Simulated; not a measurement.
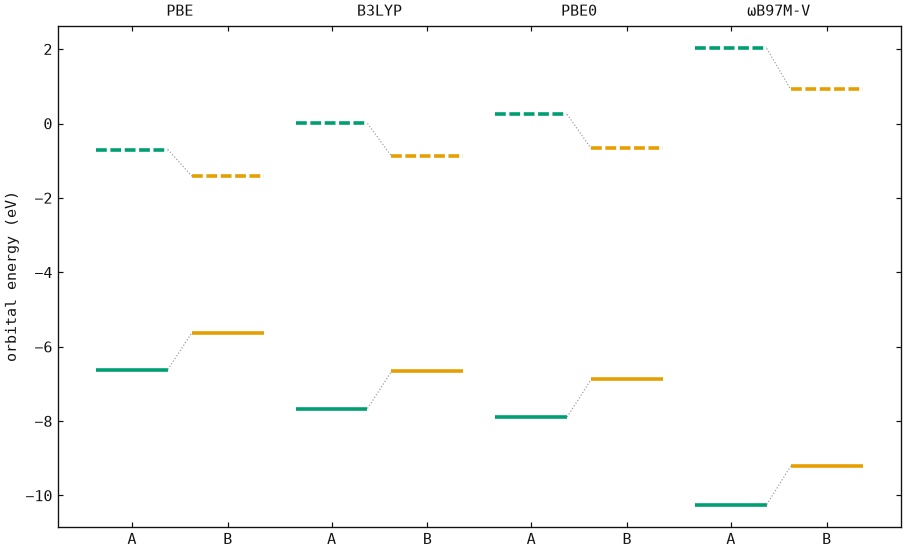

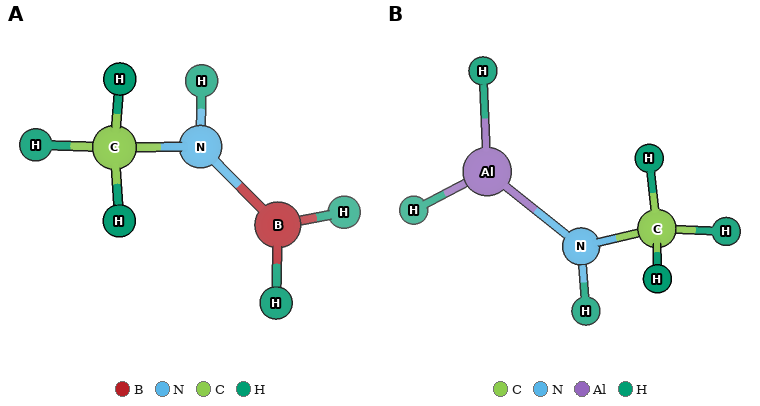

One change: A, CH₆BN (SMILES BNC), becomes B, CH₆AlN (SMILES C[NH][AlH2]). BH₂ on N is replaced by AlH₂. HOMO (solid) and LUMO (dashed) computed in def2-TZVPP at PBE0-D4/def2-TZVP geometries, both minima by their frequencies, gas phase. Empty levels above zero depend strongly on the basis.

Question: What does the change do to HOMO and LUMO?

Answer: PBE: the HOMO rises by 0.99 eV, the LUMO falls by 0.72 eV, and the separation goes from 5.92 to 4.21 eV. B3LYP: the HOMO rises by 1.00 eV, the LUMO falls by 0.88 eV, and the separation goes from 7.66 to 5.79 eV. PBE0: the HOMO rises by 1.01 eV, the LUMO falls by 0.92 eV, and the separation goes from 8.14 to 6.21 eV. ωB97M-V: the HOMO rises by 1.03 eV, the LUMO falls by 1.10 eV, and the separation goes from 12.26 to 10.13 eV.

Question: Do the functionals agree on the effect?

Answer: They agree on the direction for both levels; the HOMO shift lies between 0.99 and 1.03 eV and the LUMO shift between −1.10 and −0.72 eV, while the separations themselves differ by up to 6.3 eV between functionals.
